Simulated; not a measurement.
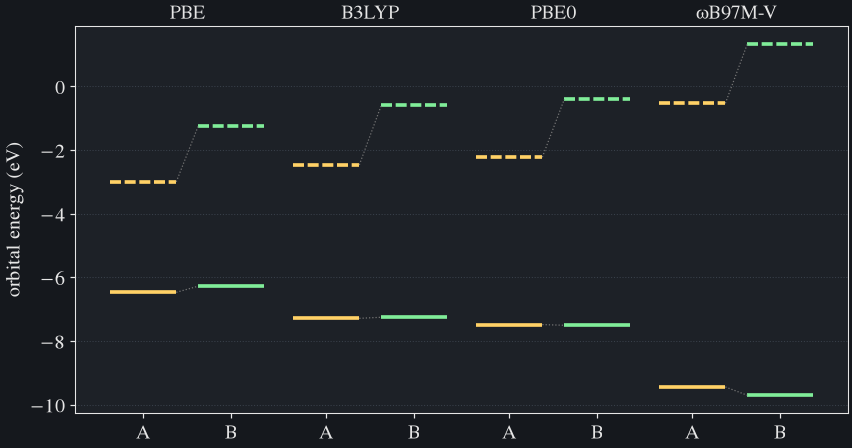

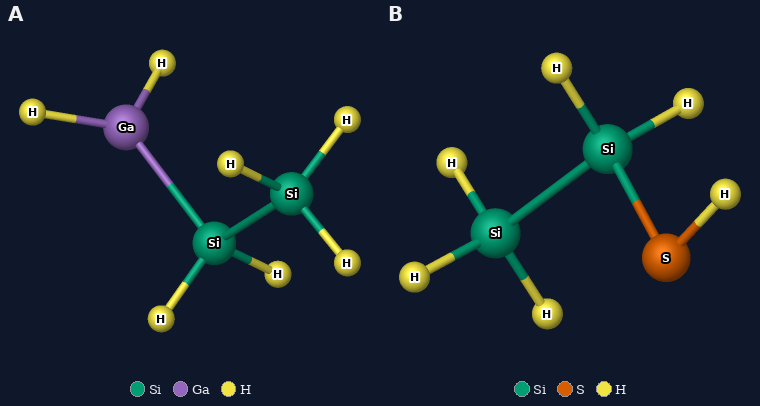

One change: A, GaSi₂H₇ (SMILES [SiH3][SiH2][GaH2]), becomes B, Si₂H₆S (SMILES [SiH3][SiH2]S). GaH₂ on Si is replaced by SH. HOMO (solid) and LUMO (dashed) computed in def2-TZVPP at PBE0-D4/def2-TZVP geometries, both minima by their frequencies, gas phase. Empty levels above zero depend strongly on the basis.

What does the change do to HOMO and LUMO?

PBE: the HOMO rises by 0.19 eV, the LUMO rises by 1.75 eV, and the separation goes from 3.47 to 5.03 eV. B3LYP: the HOMO rises by 0.03 eV, the LUMO rises by 1.87 eV, and the separation goes from 4.82 to 6.66 eV. PBE0: the HOMO falls by 0.02 eV, the LUMO rises by 1.82 eV, and the separation goes from 5.26 to 7.10 eV. ωB97M-V: the HOMO falls by 0.26 eV, the LUMO rises by 1.87 eV, and the separation goes from 8.91 to 11.04 eV.

Do the functionals agree on the effect?

Not on every direction; the HOMO shift lies between −0.26 and 0.19 eV and the LUMO shift between 1.75 and 1.87 eV, while the separations themselves differ by up to 6.0 eV between functionals.
